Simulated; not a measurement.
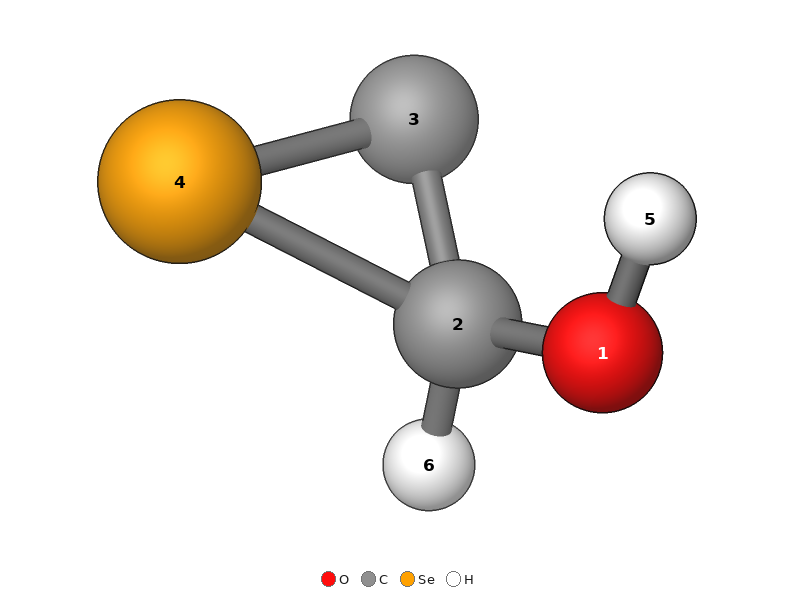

The atoms are numbered. The computed structure is the end point of a PBE0-D4/def2-TZVP optimisation. No frequency run is at hand to confirm it as a minimum.

> Describe the coordination of atom 1.

O1 has 2 neighbours (C2 at 1.34, H5 at 0.97 Å); the arrangement is bent.

> Which bond is the longest?

C2–Se4, 2.063 Å.

> What is the dihedral angle O1–C2–C3–Se4?

110° in size, that is anticlinal.

Time and hardware: the PBE0-D4/def2-TZVP run behind this (6 atoms in its input) took 27 s on 2 threads of Arm Neoverse V1. The host was shared with other jobs. The program was a development build.
